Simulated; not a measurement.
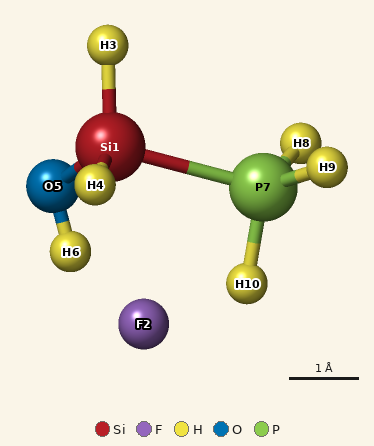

*The starting structure (ball-and-stick view, seen at a tilt; atoms are numbered from 1 in the order of the input).*

Bond lengths as drawn: H–O 0.98 Å, H–P 1.40 to 1.43 Å, H–Si 1.47 Å, O–Si 1.61 Å and P–Si 2.33 Å.

Run report: SiPH$_{6}$OF, molecular dynamics (part 1 of 4)

- system: SiPH$_{6}$OF
- method: RHF/def2-SVP

It belongs to a series of runs on one base structure; here: dynamics from the highest image of the converged band. Figures and captions count atoms from 1; the log counts them from 0 in places.

Input file
```yaml
crystal:
  periodic: [false, false, false]
  atoms:
    - { symbol: Si, position_ang: [0.13907, -0.332873, -0.535221] }
    - { symbol: F, position_ang: [-0.836247, -0.757272, 1.956235] }
    - { symbol: H, position_ang: [0.673988, -0.528798, -1.893638] }
    - { symbol: H, position_ang: [0.495411, 0.999434, -0.032599] }
    - { symbol: O, position_ang: [-1.379354, -0.861519, -0.432818] }
    - { symbol: H, position_ang: [-1.572249, -0.882424, 0.529294] }
    - { symbol: P, position_ang: [1.36386, -1.749608, 0.857298] }
    - { symbol: H, position_ang: [1.401996, -3.075942, 0.418187] }
    - { symbol: H, position_ang: [2.714305, -1.431631, 1.033015] }
    - { symbol: H, position_ang: [0.548019, -1.575866, 2.023447] }
basis:
  gaussian: { orbitals: def2-SVP }
hamiltonian:
  xc: hf
md:
  timestep: 0.5
  n_steps: 200
  ensemble: nve
  temperature: 100.0
  initial_velocities: maxwell_boltzmann
  seed: 10783
```

Run on 1 thread of Intel Xeon @ 2.50GHz (Skylake/Cascade Lake), 32 GiB of memory available, shared host.

Launched with:
```bash
dft run input.yaml --threads 1 --pin off --max-ram 2048MiB --backend cpu --events-out ev --progress --plain --runs-dir out
```

Output
```
Engine: dft, x86_64-unknown-linux-gnu
Functional definition: HF
  exchange = exact_x
  correlation = 0
963 factors; integrals over basis functions are off by at most 3.3e-4 eV
mean field evaluation 1: about -21957.5893 eV, gradient 4.6e1 eV
mean field evaluation 2: about -21957.6284 eV, gradient 4.6e1 eV
mean field evaluation 4: about -21962.2000 eV, gradient 2.9e0 eV
mean field evaluation 8: about -21962.2529 eV, gradient 1.6e-1 eV
mean field -21962.25307027 eV, -807.0979137825 hartree, gradient 4.9e-5 eV, S^2 0.000000; 0 other end points of the search recorded, 0 dependent functions left out
the calculation of the forces begins
reference -21962.25307027 eV, -807.0979137825 hartree; 26, 26 occupied and 68, 68 virtual orbitals, 963 factors
md step     0: t =     0.00 fs  T =   100.0 K  F+E_penalty+E_count = -21962.25307027 eV  E_kin = 0.103408 eV  conserved = -21962.14966227 eV  (35 SCF iters)
these checks for a lower state are left out or cut short: starts, cluster_reference, orbital_swaps, neighbouring_geometries, increment
963 factors; integrals over basis functions are off by at most 3.3e-4 eV
mean field evaluation 16: about -21962.2514 eV, gradient 6.3e-4 eV
mean field -21962.25144730 eV, -807.0978541395 hartree, gradient 4.9e-6 eV, S^2 0.000000; 0 other end points of the search recorded, 0 dependent functions left out
the calculation of the forces begins
reference -21962.25144730 eV, -807.0978541395 hartree; 26, 26 occupied and 68, 68 virtual orbitals, 963 factors
md step     1: t =     0.50 fs  T =    98.4 K  F+E_penalty+E_count = -21962.25144730 eV  E_kin = 0.101803 eV  conserved = -21962.14964404 eV  (37 SCF iters)
[... from here on the SCF iterations and repeated set-up lines of each step are left out, up to the last step ...]
md step     2: t =     1.00 fs  T =    94.6 K  F+E_penalty+E_count = -21962.24745917 eV  E_kin = 0.097867 eV  conserved = -21962.14959262 eV  (36 SCF iters)
md step     3: t =     1.50 fs  T =    89.3 K  F+E_penalty+E_count = -21962.24192015 eV  E_kin = 0.092393 eV  conserved = -21962.14952731 eV  (37 SCF iters)
md step     4: t =     2.00 fs  T =    83.5 K  F+E_penalty+E_count = -21962.23585181 eV  E_kin = 0.086377 eV  conserved = -21962.14947502 eV  (37 SCF iters)
md step     5: t =     2.50 fs  T =    78.0 K  F+E_penalty+E_count = -21962.23006858 eV  E_kin = 0.080612 eV  conserved = -21962.14945652 eV  (37 SCF iters)
md step     6: t =     3.00 fs  T =    72.9 K  F+E_penalty+E_count = -21962.22486277 eV  E_kin = 0.075389 eV  conserved = -21962.14947395 eV  (37 SCF iters)
md step     7: t =     3.50 fs  T =    68.1 K  F+E_penalty+E_count = -21962.21997262 eV  E_kin = 0.070463 eV  conserved = -21962.14950993 eV  (36 SCF iters)
md step     8: t =     4.00 fs  T =    63.2 K  F+E_penalty+E_count = -21962.21484580 eV  E_kin = 0.065307 eV  conserved = -21962.14953882 eV  (37 SCF iters)
md step     9: t =     4.50 fs  T =    57.5 K  F+E_penalty+E_count = -21962.20903113 eV  E_kin = 0.059490 eV  conserved = -21962.14954149 eV  (37 SCF iters)
md step    10: t =     5.00 fs  T =    51.2 K  F+E_penalty+E_count = -21962.20247707 eV  E_kin = 0.052963 eV  conserved = -21962.14951379 eV  (37 SCF iters)
md step    11: t =     5.50 fs  T =    44.6 K  F+E_penalty+E_count = -21962.19560434 eV  E_kin = 0.046139 eV  conserved = -21962.14946551 eV  (37 SCF iters)
md step    12: t =     6.00 fs  T =    38.4 K  F+E_penalty+E_count = -21962.18916005 eV  E_kin = 0.039746 eV  conserved = -21962.14941387 eV  (36 SCF iters)
md step    13: t =     6.50 fs  T =    33.4 K  F+E_penalty+E_count = -21962.18395164 eV  E_kin = 0.034576 eV  conserved = -21962.14937553 eV  (37 SCF iters)
md step    14: t =     7.00 fs  T =    30.2 K  F+E_penalty+E_count = -21962.18058036 eV  E_kin = 0.031218 eV  conserved = -21962.14936199 eV  (36 SCF iters)
md step    15: t =     7.50 fs  T =    28.9 K  F+E_penalty+E_count = -21962.17925914 eV  E_kin = 0.029883 eV  conserved = -21962.14937629 eV  (36 SCF iters)
md step    16: t =     8.00 fs  T =    29.4 K  F+E_penalty+E_count = -21962.17976459 eV  E_kin = 0.030352 eV  conserved = -21962.14941237 eV  (37 SCF iters)
md step    17: t =     8.50 fs  T =    31.0 K  F+E_penalty+E_count = -21962.18153415 eV  E_kin = 0.032078 eV  conserved = -21962.14945655 eV  (37 SCF iters)
md step    18: t =     9.00 fs  T =    33.3 K  F+E_penalty+E_count = -21962.18388605 eV  E_kin = 0.034395 eV  conserved = -21962.14949082 eV  (36 SCF iters)
md step    19: t =     9.50 fs  T =    35.6 K  F+E_penalty+E_count = -21962.18630130 eV  E_kin = 0.036802 eV  conserved = -21962.14949960 eV  (59 SCF iters)
md step    20: t =    10.00 fs  T =    37.9 K  F+E_penalty+E_count = -21962.18866127 eV  E_kin = 0.039183 eV  conserved = -21962.14947789 eV  (37 SCF iters)
md step    21: t =    10.50 fs  T =    40.5 K  F+E_penalty+E_count = -21962.19131618 eV  E_kin = 0.041879 eV  conserved = -21962.14943681 eV  (37 SCF iters)
md step    22: t =    11.00 fs  T =    44.0 K  F+E_penalty+E_count = -21962.19490581 eV  E_kin = 0.045505 eV  conserved = -21962.14940092 eV  (37 SCF iters)
md step    23: t =    11.50 fs  T =    48.9 K  F+E_penalty+E_count = -21962.19997948 eV  E_kin = 0.050584 eV  conserved = -21962.14939583 eV  (37 SCF iters)
md step    24: t =    12.00 fs  T =    55.3 K  F+E_penalty+E_count = -21962.20660673 eV  E_kin = 0.057174 eV  conserved = -21962.14943236 eV  (37 SCF iters)
md step    25: t =    12.50 fs  T =    62.6 K  F+E_penalty+E_count = -21962.21421512 eV  E_kin = 0.064716 eV  conserved = -21962.14949877 eV  (37 SCF iters)
md step    26: t =    13.00 fs  T =    69.8 K  F+E_penalty+E_count = -21962.22176900 eV  E_kin = 0.072202 eV  conserved = -21962.14956731 eV  (37 SCF iters)
md step    27: t =    13.50 fs  T =    76.0 K  F+E_penalty+E_count = -21962.22819152 eV  E_kin = 0.078581 eV  conserved = -21962.14961066 eV  (37 SCF iters)
md step    28: t =    14.00 fs  T =    80.4 K  F+E_penalty+E_count = -21962.23279095 eV  E_kin = 0.083176 eV  conserved = -21962.14961457 eV  (37 SCF iters)
md step    29: t =    14.50 fs  T =    83.1 K  F+E_penalty+E_count = -21962.23548621 eV  E_kin = 0.085904 eV  conserved = -21962.14958235 eV  (37 SCF iters)
md step    30: t =    15.00 fs  T =    84.4 K  F+E_penalty+E_count = -21962.23676312 eV  E_kin = 0.087233 eV  conserved = -21962.14953006 eV  (37 SCF iters)
md step    31: t =    15.50 fs  T =    85.1 K  F+E_penalty+E_count = -21962.23743006 eV  E_kin = 0.087952 eV  conserved = -21962.14947787 eV  (37 SCF iters)
md step    32: t =    16.00 fs  T =    85.9 K  F+E_penalty+E_count = -21962.23830135 eV  E_kin = 0.088859 eV  conserved = -21962.14944266 eV  (37 SCF iters)
md step    33: t =    16.50 fs  T =    87.5 K  F+E_penalty+E_count = -21962.23992655 eV  E_kin = 0.090493 eV  conserved = -21962.14943367 eV  (37 SCF iters)
md step    34: t =    17.00 fs  T =    89.9 K  F+E_penalty+E_count = -21962.24244429 eV  E_kin = 0.092994 eV  conserved = -21962.14944981 eV  (37 SCF iters)
md step    35: t =    17.50 fs  T =    93.0 K  F+E_penalty+E_count = -21962.24560209 eV  E_kin = 0.096123 eV  conserved = -21962.14947929 eV  (37 SCF iters)
md step    36: t =    18.00 fs  T =    96.2 K  F+E_penalty+E_count = -21962.24894730 eV  E_kin = 0.099446 eV  conserved = -21962.14950168 eV  (37 SCF iters)
md step    37: t =    18.50 fs  T =    99.3 K  F+E_penalty+E_count = -21962.25215067 eV  E_kin = 0.102656 eV  conserved = -21962.14949434 eV  (37 SCF iters)
md step    38: t =    19.00 fs  T =   102.4 K  F+E_penalty+E_count = -21962.25536174 eV  E_kin = 0.105922 eV  conserved = -21962.14944019 eV  (39 SCF iters)
md step    39: t =    19.50 fs  T =   106.5 K  F+E_penalty+E_count = -21962.25945171 eV  E_kin = 0.110112 eV  conserved = -21962.14934019 eV  (38 SCF iters)
md step    40: t =    20.00 fs  T =   112.9 K  F+E_penalty+E_count = -21962.26599047 eV  E_kin = 0.116776 eV  conserved = -21962.14921400 eV  (38 SCF iters)
md step    41: t =    20.50 fs  T =   123.6 K  F+E_penalty+E_count = -21962.27693871 eV  E_kin = 0.127849 eV  conserved = -21962.14908923 eV  (39 SCF iters)
md step    42: t =    21.00 fs  T =   140.5 K  F+E_penalty+E_count = -21962.29422868 eV  E_kin = 0.145248 eV  conserved = -21962.14898052 eV  (37 SCF iters)
md step    43: t =    21.50 fs  T =   165.1 K  F+E_penalty+E_count = -21962.31955412 eV  E_kin = 0.170682 eV  conserved = -21962.14887205 eV  (37 SCF iters)
md step    44: t =    22.00 fs  T =   199.1 K  F+E_penalty+E_count = -21962.35462291 eV  E_kin = 0.205903 eV  conserved = -21962.14871967 eV  (37 SCF iters)
md step    45: t =    22.50 fs  T =   245.0 K  F+E_penalty+E_count = -21962.40184629 eV  E_kin = 0.253374 eV  conserved = -21962.14847257 eV  (35 SCF iters)
md step    46: t =    23.00 fs  T =   306.6 K  F+E_penalty+E_count = -21962.46514052 eV  E_kin = 0.317032 eV  conserved = -21962.14810818 eV  (35 SCF iters)
md step    47: t =    23.50 fs  T =   389.4 K  F+E_penalty+E_count = -21962.55032817 eV  E_kin = 0.402647 eV  conserved = -21962.14768103 eV  (34 SCF iters)
md step    48: t =    24.00 fs  T =   500.0 K  F+E_penalty+E_count = -21962.66441352 eV  E_kin = 0.516995 eV  conserved = -21962.14741895 eV  (34 SCF iters)
md step    49: t =    24.50 fs  T =   642.5 K  F+E_penalty+E_count = -21962.81233918 eV  E_kin = 0.664410 eV  conserved = -21962.14792948 eV  (33 SCF iters)
md step    50: t =    25.00 fs  T =   810.2 K  F+E_penalty+E_count = -21962.98835131 eV  E_kin = 0.837801 eV  conserved = -21962.15055016 eV  (33 SCF iters)
md step    51: t =    25.50 fs  T =   967.3 K  F+E_penalty+E_count = -21963.15770595 eV  E_kin = 1.000267 eV  conserved = -21962.15743921 eV  (33 SCF iters)
md step    52: t =    26.00 fs  T =  1026.3 K  F+E_penalty+E_count = -21963.23058983 eV  E_kin = 1.061247 eV  conserved = -21962.16934285 eV  (34 SCF iters)
md step    53: t =    26.50 fs  T =   862.4 K  F+E_penalty+E_count = -21963.06854384 eV  E_kin = 0.891761 eV  conserved = -21962.17678270 eV  (31 SCF iters)
md step    54: t =    27.00 fs  T =   471.9 K  F+E_penalty+E_count = -21962.64406544 eV  E_kin = 0.488003 eV  conserved = -21962.15606256 eV  (32 SCF iters)
md step    55: t =    27.50 fs  T =   193.3 K  F+E_penalty+E_count = -21962.32333916 eV  E_kin = 0.199859 eV  conserved = -21962.12348061 eV  (32 SCF iters)
md step    56: t =    28.00 fs  T =   390.6 K  F+E_penalty+E_count = -21962.54708060 eV  E_kin = 0.403956 eV  conserved = -21962.14312434 eV  (33 SCF iters)
md step    57: t =    28.50 fs  T =   853.3 K  F+E_penalty+E_count = -21963.05688243 eV  E_kin = 0.882413 eV  conserved = -21962.17446992 eV  (32 SCF iters)
md step    58: t =    29.00 fs  T =  1154.8 K  F+E_penalty+E_count = -21963.36855862 eV  E_kin = 1.194199 eV  conserved = -21962.17435962 eV  (32 SCF iters)
md step    59: t =    29.50 fs  T =  1192.9 K  F+E_penalty+E_count = -21963.39611846 eV  E_kin = 1.233554 eV  conserved = -21962.16256419 eV  (32 SCF iters)
md step    60: t =    30.00 fs  T =  1074.6 K  F+E_penalty+E_count = -21963.26535095 eV  E_kin = 1.111217 eV  conserved = -21962.15413424 eV  (33 SCF iters)
md step    61: t =    30.50 fs  T =   904.8 K  F+E_penalty+E_count = -21963.08592399 eV  E_kin = 0.935646 eV  conserved = -21962.15027772 eV  (33 SCF iters)
md step    62: t =    31.00 fs  T =   737.3 K  F+E_penalty+E_count = -21962.91128455 eV  E_kin = 0.762397 eV  conserved = -21962.14888739 eV  (33 SCF iters)
md step    63: t =    31.50 fs  T =   592.5 K  F+E_penalty+E_count = -21962.76115750 eV  E_kin = 0.612712 eV  conserved = -21962.14844588 eV  (34 SCF iters)
md step    64: t =    32.00 fs  T =   477.3 K  F+E_penalty+E_count = -21962.64186466 eV  E_kin = 0.493584 eV  conserved = -21962.14828080 eV  (34 SCF iters)
md step    65: t =    32.50 fs  T =   394.2 K  F+E_penalty+E_count = -21962.55584092 eV  E_kin = 0.407667 eV  conserved = -21962.14817413 eV  (35 SCF iters)
md step    66: t =    33.00 fs  T =   344.9 K  F+E_penalty+E_count = -21962.50475463 eV  E_kin = 0.356684 eV  conserved = -21962.14807087 eV  (35 SCF iters)
md step    67: t =    33.50 fs  T =   331.0 K  F+E_penalty+E_count = -21962.49026750 eV  E_kin = 0.342327 eV  conserved = -21962.14794090 eV  (36 SCF iters)
md step    68: t =    34.00 fs  T =   354.7 K  F+E_penalty+E_count = -21962.51449385 eV  E_kin = 0.366765 eV  conserved = -21962.14772866 eV  (36 SCF iters)
md step    69: t =    34.50 fs  T =   419.2 K  F+E_penalty+E_count = -21962.58090206 eV  E_kin = 0.433537 eV  conserved = -21962.14736528 eV  (35 SCF iters)
md step    70: t =    35.00 fs  T =   530.5 K  F+E_penalty+E_count = -21962.69543339 eV  E_kin = 0.548569 eV  conserved = -21962.14686439 eV  (35 SCF iters)
md step    71: t =    35.50 fs  T =   696.0 K  F+E_penalty+E_count = -21962.86633291 eV  E_kin = 0.719769 eV  conserved = -21962.14656349 eV  (33 SCF iters)
md step    72: t =    36.00 fs  T =   920.1 K  F+E_penalty+E_count = -21963.09906202 eV  E_kin = 0.951474 eV  conserved = -21962.14758831 eV  (33 SCF iters)
md step    73: t =    36.50 fs  T =  1186.8 K  F+E_penalty+E_count = -21963.37976543 eV  E_kin = 1.227288 eV  conserved = -21962.15247745 eV  (33 SCF iters)
md step    74: t =    37.00 fs  T =  1426.2 K  F+E_penalty+E_count = -21963.63989292 eV  E_kin = 1.474812 eV  conserved = -21962.16508094 eV  (33 SCF iters)
md step    75: t =    37.50 fs  T =  1475.8 K  F+E_penalty+E_count = -21963.71119020 eV  E_kin = 1.526122 eV  conserved = -21962.18506845 eV  (32 SCF iters)
md step    76: t =    38.00 fs  T =  1143.0 K  F+E_penalty+E_count = -21963.37013436 eV  E_kin = 1.181989 eV  conserved = -21962.18814488 eV  (32 SCF iters)
md step    77: t =    38.50 fs  T =   566.2 K  F+E_penalty+E_count = -21962.72144166 eV  E_kin = 0.585470 eV  conserved = -21962.13597162 eV  (33 SCF iters)
md step    78: t =    39.00 fs  T =   424.7 K  F+E_penalty+E_count = -21962.55272340 eV  E_kin = 0.439194 eV  conserved = -21962.11352917 eV  (33 SCF iters)
md step    79: t =    39.50 fs  T =   941.0 K  F+E_penalty+E_count = -21963.14615742 eV  E_kin = 0.973063 eV  conserved = -21962.17309443 eV  (32 SCF iters)
md step    80: t =    40.00 fs  T =  1453.5 K  F+E_penalty+E_count = -21963.69502127 eV  E_kin = 1.503004 eV  conserved = -21962.19201727 eV  (31 SCF iters)
md step    81: t =    40.50 fs  T =  1559.1 K  F+E_penalty+E_count = -21963.78674034 eV  E_kin = 1.612284 eV  conserved = -21962.17445610 eV  (32 SCF iters)
md step    82: t =    41.00 fs  T =  1370.1 K  F+E_penalty+E_count = -21963.57492940 eV  E_kin = 1.416752 eV  conserved = -21962.15817728 eV  (32 SCF iters)
md step    83: t =    41.50 fs  T =  1083.6 K  F+E_penalty+E_count = -21963.27070970 eV  E_kin = 1.120528 eV  conserved = -21962.15018214 eV  (33 SCF iters)
md step    84: t =    42.00 fs  T =   813.8 K  F+E_penalty+E_count = -21962.98877815 eV  E_kin = 0.841517 eV  conserved = -21962.14726089 eV  (33 SCF iters)
md step    85: t =    42.50 fs  T =   606.3 K  F+E_penalty+E_count = -21962.77344218 eV  E_kin = 0.626995 eV  conserved = -21962.14644708 eV  (33 SCF iters)
md step    86: t =    43.00 fs  T =   475.5 K  F+E_penalty+E_count = -21962.63791654 eV  E_kin = 0.491720 eV  conserved = -21962.14619619 eV  (35 SCF iters)
md step    87: t =    43.50 fs  T =   426.3 K  F+E_penalty+E_count = -21962.58667060 eV  E_kin = 0.440781 eV  conserved = -21962.14588985 eV  (35 SCF iters)
md step    88: t =    44.00 fs  T =   463.4 K  F+E_penalty+E_count = -21962.62468219 eV  E_kin = 0.479229 eV  conserved = -21962.14545298 eV  (36 SCF iters)
md step    89: t =    44.50 fs  T =   593.1 K  F+E_penalty+E_count = -21962.75857276 eV  E_kin = 0.613357 eV  conserved = -21962.14521527 eV  (33 SCF iters)
md step    90: t =    45.00 fs  T =   817.7 K  F+E_penalty+E_count = -21962.99158759 eV  E_kin = 0.845588 eV  conserved = -21962.14599927 eV  (33 SCF iters)
md step    91: t =    45.50 fs  T =  1123.5 K  F+E_penalty+E_count = -21963.31126414 eV  E_kin = 1.161748 eV  conserved = -21962.14951575 eV  (33 SCF iters)
md step    92: t =    46.00 fs  T =  1456.1 K  F+E_penalty+E_count = -21963.66467663 eV  E_kin = 1.505719 eV  conserved = -21962.15895713 eV  (33 SCF iters)
md step    93: t =    46.50 fs  T =  1681.3 K  F+E_penalty+E_count = -21963.91637193 eV  E_kin = 1.738636 eV  conserved = -21962.17773636 eV  (32 SCF iters)
md step    94: t =    47.00 fs  T =  1572.2 K  F+E_penalty+E_count = -21963.82295613 eV  E_kin = 1.625750 eV  conserved = -21962.19720596 eV  (33 SCF iters)
md step    95: t =    47.50 fs  T =  1014.0 K  F+E_penalty+E_count = -21963.22115567 eV  E_kin = 1.048600 eV  conserved = -21962.17255607 eV  (30 SCF iters)
md step    96: t =    48.00 fs  T =   498.7 K  F+E_penalty+E_count = -21962.62176344 eV  E_kin = 0.515686 eV  conserved = -21962.10607696 eV  (32 SCF iters)
md step    97: t =    48.50 fs  T =   742.0 K  F+E_penalty+E_count = -21962.90828784 eV  E_kin = 0.767323 eV  conserved = -21962.14096444 eV  (33 SCF iters)
md step    98: t =    49.00 fs  T =  1399.9 K  F+E_penalty+E_count = -21963.64295795 eV  E_kin = 1.447614 eV  conserved = -21962.19534415 eV  (32 SCF iters)
md step    99: t =    49.50 fs  T =  1729.7 K  F+E_penalty+E_count = -21963.97651593 eV  E_kin = 1.788656 eV  conserved = -21962.18786007 eV  (32 SCF iters)
md step   100: t =    50.00 fs  T =  1633.6 K  F+E_penalty+E_count = -21963.85572339 eV  E_kin = 1.689295 eV  conserved = -21962.16642842 eV  (32 SCF iters)
md step   101: t =    50.50 fs  T =  1334.7 K  F+E_penalty+E_count = -21963.53358345 eV  E_kin = 1.380176 eV  conserved = -21962.15340786 eV  (32 SCF iters)
md step   102: t =    51.00 fs  T =  1010.3 K  F+E_penalty+E_count = -21963.19248059 eV  E_kin = 1.044750 eV  conserved = -21962.14773092 eV  (33 SCF iters)
md step   103: t =    51.50 fs  T =   746.9 K  F+E_penalty+E_count = -21962.91795885 eV  E_kin = 0.772336 eV  conserved = -21962.14562279 eV  (33 SCF iters)
md step   104: t =    52.00 fs  T =   578.9 K  F+E_penalty+E_count = -21962.74355649 eV  E_kin = 0.598644 eV  conserved = -21962.14491283 eV  (34 SCF iters)
md step   105: t =    52.50 fs  T =   518.8 K  F+E_penalty+E_count = -21962.68120710 eV  E_kin = 0.536505 eV  conserved = -21962.14470219 eV  (27 SCF iters)
md step   106: t =    53.00 fs  T =   570.3 K  F+E_penalty+E_count = -21962.73453578 eV  E_kin = 0.589777 eV  conserved = -21962.14475867 eV  (35 SCF iters)
```

The run behind this (10 atoms in its input) took 7 min of wall time on one thread of Intel Xeon Platinum 8259CL (Skylake/Cascade Lake). The machine was shared, and the program was a development build.
